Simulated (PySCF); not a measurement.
**Run report: Cu⁺, atomic calculation**

Cu⁺, configuration 1s2 2s2 2p6 3s2 3p6 3d9 4p1, multiplicity 3. Computed at this level: unrestricted PBEsol, def2-TZVPPD, non-relativistic, point nucleus (PySCF).

## The input
```python
from pyscf import gto, scf, dft, mp, cc
import basis_set_exchange as bse
mol = gto.M(atom="Cu 0 0 0", charge=1, spin=2, symmetry="D2h",
            basis=gto.basis.parse(bse.get_basis("def2-TZVPPD", elements=["Cu"], fmt="nwchem")))
mf = dft.UKS(mol, xc="PBEsol")
mf.irrep_nelec = {'Ag': (5, 4), 'B1g': (1, 1), 'B2g': (1, 1), 'B3g': (1, 1), 'B1u': (3, 2), 'B2u': (2, 2), 'B3u': (2, 2)}
mf.kernel()
```

The script is an equivalent of what the driver set up; the driver started from orbitals of its own, so the log can be shorter than this script's would be, and it computed the properties (radii, ⟨L²⟩, response) afterwards. It held the occupations shell by shell, which the script's counts by irreducible representation don't always enforce.

## The program's output (extracts)
```
damping factor = 0
level_shift factor = 0
DIIS = <class 'pyscf.scf.diis.CDIIS'>
diis_start_cycle = 1
diis_space = 10
diis_damp = 0
SCF conv_tol = 1e-09
SCF conv_tol_grad = None
number electrons alpha = 15  beta = 13
XC functionals = PBEsol
    J. P. Perdew, A. Ruzsinszky, G. I. Csonka, O. A. Vydrov, G. E. Scuseria, L. A. Constantin, X. Zhou, and K. Burke.,  Phys. Rev. Lett. 100, 136406 (2008)
    J. P. Perdew, A. Ruzsinszky, G. I. Csonka, O. A. Vydrov, G. E. Scuseria, L. A. Constantin, X. Zhou, and K. Burke.,  Phys. Rev. Lett. 100, 136406 (2008)
cycle= 1 E= -1638.28480183943  delta_E= -0.00712  |g|= 0.284  |ddm|= 0.206
cycle= 2 E= -1638.25156320064  delta_E= 0.0332  |g|= 0.562  |ddm|= 0.213
cycle= 3 E= -1638.29705890324  delta_E= -0.0455  |g|= 0.0106  |ddm|= 0.134
cycle= 4 E= -1638.29708207357  delta_E= -2.32e-05  |g|= 0.00157  |ddm|= 0.00416
cycle= 5 E= -1638.29708246159  delta_E= -3.88e-07  |g|= 7.87e-05  |ddm|= 0.000612
cycle= 6 E= -1638.29708246286  delta_E= -1.27e-09  |g|= 4.6e-06  |ddm|= 3.55e-05
cycle= 7 E= -1638.29708246286  delta_E= -4.09e-12  |g|= 1.14e-06  |ddm|= 2.55e-06
converged SCF energy = -1638.29708246286  <S^2> = 2.0002344  2S+1 = 3.0001563
```

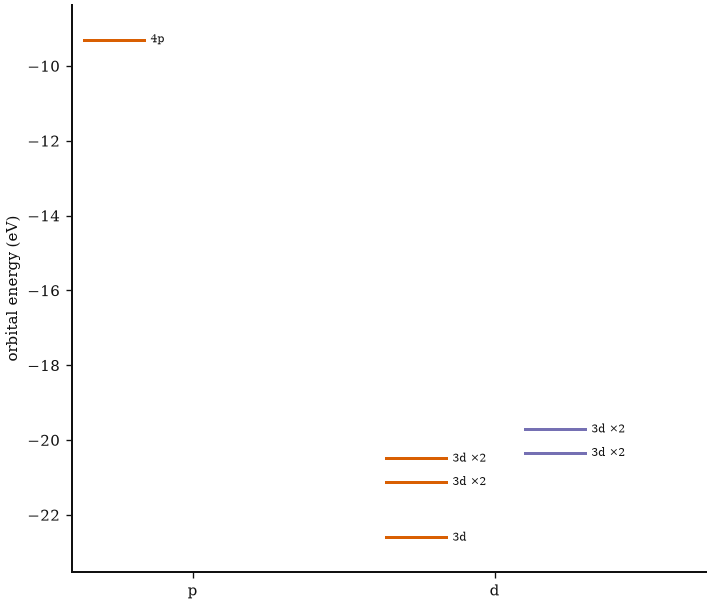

*Orbital energies of the mean field, from the top down to −22.6 eV, by angular momentum, α spin at the left of each column and β at the right; ×n counts the orbitals under one label. Empty levels that the record names by l alone aren't drawn.*

The highest filled orbital is 4p α at −9.29 eV, the lowest empty one d β at −19.6 eV.

## Results in brief

| quantity | value |
| --- | --- |
| outcome | converged |
| total energy | −1638.2971 hartree |
| kinetic energy | 1636.9744 hartree |
| ⟨S²⟩ | 2.000 |
| ⟨L²⟩ | 8.01 |
| SCF iterations | 7 |
| hardware | 1 CPU thread, shared host |
| CPU time | 2.3 s (integrals apart) |

## Remarks

The driver held the occupations shell by shell, and empty s levels lie below the filled 4p. This is not the ground configuration of the species. ⟨L²⟩ departs from that of the intended term, so the determinant mixes terms.
